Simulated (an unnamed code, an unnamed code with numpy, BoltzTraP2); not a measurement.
## CdHgS2 (invented, CuAu-ordered zincblende type): electron mobility, acoustic against temperature, fitted and tested on a withheld row

System: CdHgS2 (invented, CuAu-ordered zincblende type), 1 Cd, 1 Hg and 2 S in the cell, space group P-4m2. Cell as run: a = 4.142, b = 4.142, c = 5.834 Å, angles 90.0, 90.0, 90.0°, 4 atoms. From the study “CdHgS2 (invented, CuAu-ordered zincblende type): polar coupling, polarons and model mobilities”.

Method: DFT PBEsol, scalar-relativistic, plane waves, PAW (unnamed code). Settings shared by all rows: cutoff 420 eV. The relaxation-time mobilities include in-scattering, computed again from the inputs after a first pass without it. The continuum model cannot tell whether a carrier traps itself on a few atoms, as holes do in many halides and oxides. Two models stand side by side: the polaron model dresses the carrier and counts polar modes alone, while the relaxation-time model keeps the bare mass and adds acoustic and impurity scattering, so their mobilities need not agree. Hellwarth's formula also reads low where kT is well under the phonon energy, by about 3kT/2ħω. These are closed-form models on parabolic, isotropic bands, good for trends.

Models at n = N_ionised = 1e16 cm^-3; no intervalley or optical deformation scattering.

Results; the value marked ? is withheld:

| temperature (K) | electron mobility, acoustic (cm²/Vs) |
| --- | --- |
| 100 | 7090000 |
| 150 | 3960000 |
| 200 | ? |
| 300 | 1430000 |
| 400 | 932000 |
| 500 | 668000 |
| 700 | 404000 |

**Question.** Fit the rows given and predict the electron mobility, acoustic at temperature = 200 K.

**Law.** Phonon-limited mobilities often follow a power of the temperature over a limited range, a straight line of ln μ against ln T. Only rows from 200 K up are used. In symbols, ln μ = c0 + c1 ln T, with electron mobility, acoustic in cm²/Vs.

**Fit.** Least squares on 4 rows: the means are 6.11525 for ln T and 13.5599 for ln μ; the sums about the means are Sxx = 0.384441 and Sxy = -0.573562. So c1 = Sxy/Sxx = -1.4919 and c0 = 13.5599 − c1 × 6.11525 = 22.683.

| temperature (K) | ln T | ln μ | computed | fit | computed − fit |
| --- | --- | --- | --- | --- | --- |
| 300 | 5.7038 | 14.1732 | 1430000 | 1430451.6 | -451.6 |
| 400 | 5.9915 | 13.7451 | 932000 | 931248.2 | 751.8 |
| 500 | 6.2146 | 13.4120 | 668000 | 667595.9 | 404.1 |
| 700 | 6.5511 | 12.9092 | 404000 | 404098.5 | -98.5 |

The exponent is c1 = -1.49, so μ goes as T^-1.5 over this range. This recovers the T^(−3/2) law that the deformation-potential formula has built in.

**Prediction.** At temperature = 200 K, ln T = 5.2983, the fit gives ln μ = 14.7785, so the law predicts 2619427.2 cm²/Vs. The computed value is 2600000 cm²/Vs, 19427.2 below the prediction (0.7 % of it). The row lies beyond the fitted rows, so this is an extrapolation.

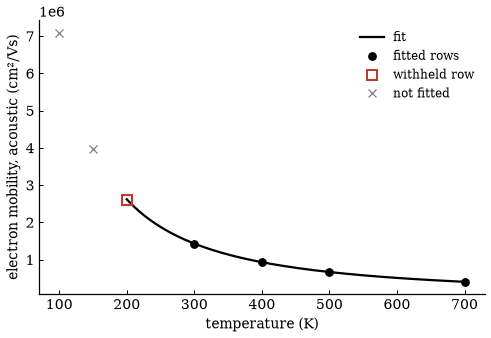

The rows, the fitted law and the withheld row.

Measured cost of this study's runs, whether or not they are used above (PBEsol, CdHgS2, 4 atoms), all on 2 threads of Intel Xeon Platinum 8259CL at 2.50GHz (Skylake/Cascade Lake), shared host:

| program | run | k-mesh | cutoff | dense mesh | runs | wall time |
| --- | --- | --- | --- | --- | --- | --- |
| unnamed code | SCF | 4×4×4 | 420 eV | – | 1 | 7.2 s |
| unnamed code | cell relaxation | 10×10×6 | 420 eV | – | 1 | 62 s |
| unnamed code | cell relaxation | 8×8×6 | 420 eV | – | 2 | 24 to 34 s each |
| unnamed code | SCF, dense-mesh levels and bands, from a saved state | 8×8×6 | 420 eV | 14×14×10 | 1 | 37 s |
| unnamed code | SCF and states at listed k-points, from a saved state | 8×8×6 | 420 eV | – | 1 | 17 s |
| BoltzTraP2 | BoltzTraP2 interpolation and integration | – | – | 14×14×10 | 1 | 7.4 s |
| unnamed code | relaxation of atoms and states at listed k-points | 8×8×6 | 420 eV | – | 6 | 16 to 69 s each |
| unnamed code | DFPT phonons | 8×8×6 | 420 eV | – | 1 | 5.8 min |

[Hosts, paths, dates, database ids (printed as entryN), source tags and the programs' standing remarks are cut or masked in the printed files.]
